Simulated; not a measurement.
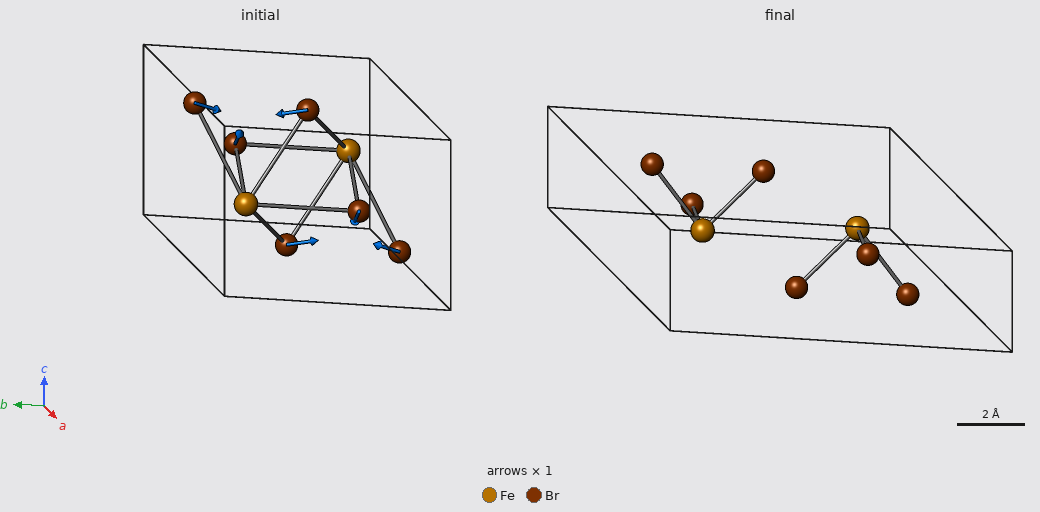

The structure of crystalline FeBr3 (built on the Ni3Sn (D0_19)_194 type) (coarse preliminary run) before (left) and after (right) a relaxation, at one scale. The blue arrows give the displacements (the part carried along by the change of the cell is left out), at their true length.

The picture is a ball-and-stick view of the cell of the calculation, seen from a free direction.

Case: Ni3Sn (D0_19) type (P6_3/mmc, No. 194).

All numbers below come from DFT PBE, scalar-relativistic, plane waves, PAW.

Input
```yaml
crystal:
  lattice:
    - [6.9337889409, 0.0, 0.0]
    - [-3.4668944705, 6.0048373673, 0.0]
    - [0.0, 0.0, 5.5654354555]
  atoms:
    - { symbol: Fe, position: [0.3333333333, 0.6666666667, 0.25], spin: 3.99 }
    - { symbol: Fe, position: [0.6666666667, 0.3333333333, 0.75], spin: 3.99 }
    - { symbol: Br, position: [0.833, 0.666, 0.25], spin: 0.42 }
    - { symbol: Br, position: [0.167, 0.833, 0.75], spin: 0.42 }
    - { symbol: Br, position: [0.334, 0.167, 0.25], spin: 0.42 }
    - { symbol: Br, position: [0.167, 0.334, 0.75], spin: 0.42 }
    - { symbol: Br, position: [0.833, 0.167, 0.25], spin: 0.42 }
    - { symbol: Br, position: [0.666, 0.833, 0.75], spin: 0.42 }
basis:
  ecutwfc: 420
kpoints:
  mp_grid: { grid: [3, 3, 4] }
hamiltonian:
  xc: pbe
scf:
  occupations: { method: gaussian, width: 0.1 }
  lower_state_search: "off"
output:
  forces: true
  stress: true
  eigenvalues: true
  populations: true
magnetization:
  spin_polarized: true
relax:
  adjacent_minimum: "off"
  f_tol: 0.04
  max_steps: 70
  cell: { stress_tol: 0.4 }
```

Run as
```bash
dft run input.yaml --threads 1 --pin off --max-ram 2560MiB --backend cpu --events-out ev --progress --plain --runs-dir out
```

**Summarise the run.**

After 20 accepted moves (24 points after the start) the energy has fallen by 1059 meV per atom. Largest force component: 0.7 eV/Å at the start, 0.008 eV/Å at the end. The pressure goes from −4.38 to 0.03 GPa. The line search rejected the trial step at point 10 of the run. The SCF was repeated 3 times at an unchanged geometry on a basis and grid sized afresh for the cell, which shifted the energy by 58.2 meV per atom at most. The largest moves relative to the cell, 1.05 Å, are those of Br3, Br4, Br5, Br6, Br7 and Br8. Br7 goes along [−1 1 0]. Fe stays in place. Cell: a = b 6.934 → 10.483 Å (+51.2 %), c 5.565 → 3.304 Å (−40.6 %). Volume +35.7 %. Among the contacts that change: Br3–Br3 5.565 → 3.304 Å, Fe1–Br3 3.467 → 5.348 Å, Fe1–Br4 3.425 → 2.569 Å. The space group stays P6_3/mmc (No. 194). The run took 9.3 min on 1 thread of Arm Neoverse V2, on a shared host, peak memory 0.66 GiB.
